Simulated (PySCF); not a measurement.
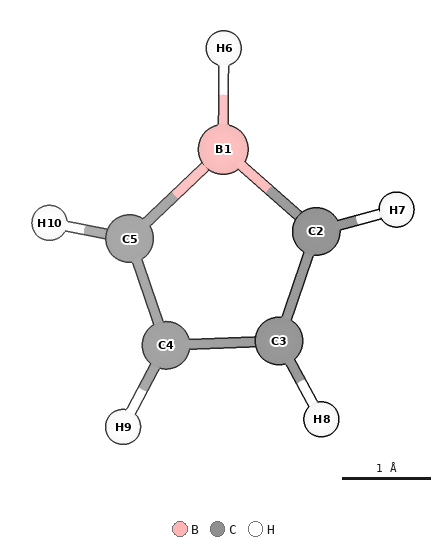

Figure 1. The structure as given in the input (ball-and-stick view, seen at a tilt; atoms are numbered from 1 in the order of the input). Bond lengths as drawn: B–C 1.58 Å, B–H 1.16 Å, C–C 1.34 to 1.49 Å and C–H 1.08 Å.

Geometry relaxation, with input and output: C$_{4}$H$_{5}$B

- system: C$_{4}$H$_{5}$B
- method: PBE0-D3(BJ)/ma-def2-SVP geometry optimisation, gas phase (PySCF 2.14.0)

## Input
```
{"job": {"xc": "PBE0", "basis": "ma-def2-SVP", "d3": "d3bj", "grid": 1, "kind": "geom"}, "charge": 0, "multiplicity": 1}
B     -0.082610     1.303776     0.114907
C     -1.235515     0.260603    -0.138362
C     -0.674997    -0.951576    -0.187665
C      0.797216    -0.874456     0.011065
C      1.197587     0.388109     0.189174
H     -0.158568     2.461483     0.220338
H     -2.294480     0.421035    -0.260427
H     -1.172513    -1.895886    -0.348065
H      1.412706    -1.761070     0.003017
H      2.228940     0.657290     0.350964
```

The first line tells a small driver script what to run in PySCF; the rest is the geometry in Å.

Hardware: 1 CPU thread, shared host.

Command:
```bash
OMP_NUM_THREADS=1 python <driver script> task.json out
```

## Log
```
step   0  E = -179.86301765  max force = 0.023856
step   1  E = -179.86562794  max force = 0.003047
step   2  E = -179.86564848  max force = 0.000181
step   3  E = -179.86564867  max force = 0.000019
optimisation converged
```

## Trajectory as extended XYZ (Å, eV, eV/Å), 4 frames, from step=0 to step=3
```
10
Properties=species:S:1:pos:R:3:forces:R:3 step=0 energy=-4894.32200
B    -0.0826    1.3038    0.1149    0.0835  -1.2267  -0.1112
C    -1.2355    0.2606   -0.1384   -0.4729   0.3505  -0.0282
C    -0.6750   -0.9516   -0.1877    0.0268   0.0384   0.0051
C     0.7972   -0.8745    0.0111   -0.0350   0.0325   0.0002
C     1.1976    0.3881    0.1892    0.4238   0.4015   0.0988
H    -0.1586    2.4615    0.2203   -0.0658   1.0563   0.0964
H    -2.2945    0.4210   -0.2604   -0.5301   0.0821  -0.0600
H    -1.1725   -1.8959   -0.3481   -0.3600  -0.4576  -0.0917
H     1.4127   -1.7611    0.0030    0.4195  -0.4149   0.0122
H     2.2289    0.6573    0.3510    0.5103   0.1380   0.0783
10
Properties=species:S:1:pos:R:3:forces:R:3 step=1 energy=-4894.39303
B    -0.0818    1.2833    0.1130   -0.0097   0.1567   0.0145
C    -1.2641    0.2613   -0.1429    0.0144  -0.0049   0.0012
C    -0.6849   -0.9525   -0.1893   -0.0777  -0.0892  -0.0209
C     0.8072   -0.8739    0.0128    0.0890  -0.0790   0.0055
C     1.2250    0.3924    0.1944   -0.0149  -0.0085  -0.0022
H    -0.1599    2.4857    0.2223    0.0045  -0.0677  -0.0065
H    -2.3365    0.4241   -0.2663    0.0173   0.0125   0.0034
H    -1.1971   -1.9089   -0.3521    0.0326   0.0359   0.0082
H     1.4400   -1.7700    0.0054   -0.0367   0.0327  -0.0022
H     2.2690    0.6665    0.3577   -0.0187   0.0115  -0.0013
10
Properties=species:S:1:pos:R:3:forces:R:3 step=2 energy=-4894.39359
B    -0.0823    1.2859    0.1132    0.0000   0.0053   0.0009
C    -1.2626    0.2605   -0.1433   -0.0040   0.0035  -0.0007
C    -0.6855   -0.9547   -0.1900    0.0057  -0.0012   0.0006
C     0.8084   -0.8756    0.0133   -0.0055  -0.0019  -0.0007
C     1.2232    0.3920    0.1951    0.0032   0.0041   0.0014
H    -0.1604    2.4857    0.2219    0.0004  -0.0093  -0.0012
H    -2.3343    0.4264   -0.2669    0.0037   0.0006   0.0004
H    -1.1957   -1.9103   -0.3527   -0.0014  -0.0010  -0.0005
H     1.4397   -1.7710    0.0056    0.0017  -0.0006   0.0001
H     2.2660    0.6695    0.3590   -0.0039   0.0005  -0.0003
10
Properties=species:S:1:pos:R:3:forces:R:3 step=3 energy=-4894.39360
B    -0.0826    1.2858    0.1132    0.0003  -0.0007   0.0002
C    -1.2625    0.2602   -0.1440    0.0008  -0.0003  -0.0001
C    -0.6852   -0.9548   -0.1903   -0.0003   0.0005  -0.0001
C     0.8086   -0.8755    0.0137    0.0002   0.0002   0.0002
C     1.2230    0.3922    0.1959   -0.0010   0.0000   0.0001
H    -0.1610    2.4852    0.2215   -0.0002   0.0000  -0.0003
H    -2.3341    0.4261   -0.2680   -0.0005   0.0000  -0.0003
H    -1.1953   -1.9106   -0.3534    0.0002  -0.0001  -0.0002
H     1.4402   -1.7706    0.0063    0.0001   0.0000   0.0001
H     2.2654    0.6703    0.3603    0.0005   0.0003   0.0004
```

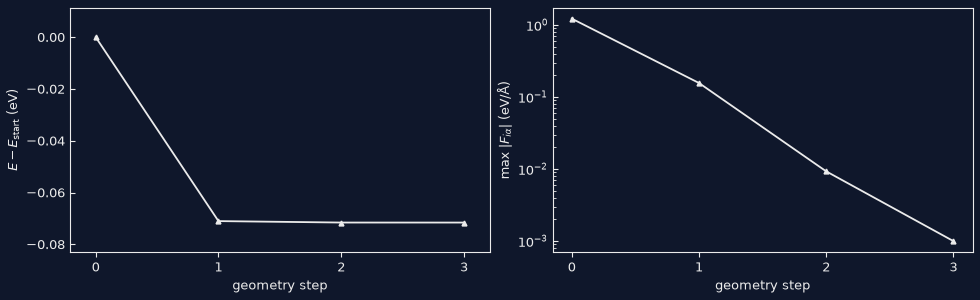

Figure 2. Progress of the relaxation, step by step (steps are counted from 0).

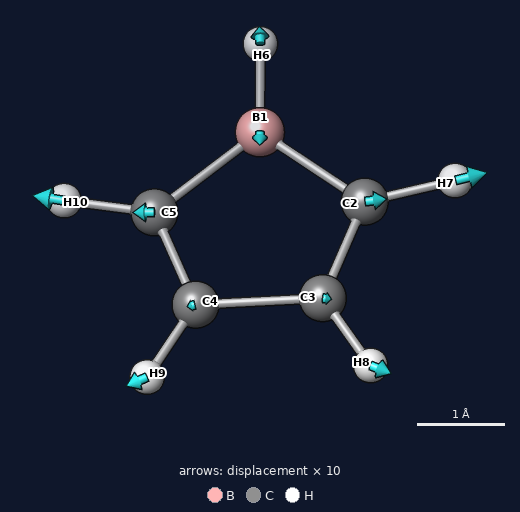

Figure 3. The starting structure with the displacements as teal arrows, magnified 10 times (ball-and-stick view, seen at a tilt). The two geometries are laid on each other by the best rigid fit. After 3 geometry steps the energy has fallen by 0.072 eV. The largest force component goes from 1.2 to 0.001 eV/Å. H7 moves most after the best rigid fit: 0.040 Å. Largest moves by element: H 0.040 Å, C 0.027 Å, B 0.018 Å. Among the contacts that change: B1–H6 1.165 → 1.207 Å, C3–C4 1.488 → 1.510 Å, C3–H8 1.079 → 1.096 Å, C2–H7 1.078 → 1.091 Å. Among the angles that change: C2–B1–C5 102.6° → 104.9°. (Atoms are counted from 1 in the order of the input.)

## Key numbers

- outcome: converged
- total energy: −179.865649 hartree
- dipole moment: 0.99 D
- point group: C2v
- wall time: 20 s
- peak memory: 0.45 GiB

Hardware: one thread of Arm Neoverse N1. The machine was shared with other jobs.
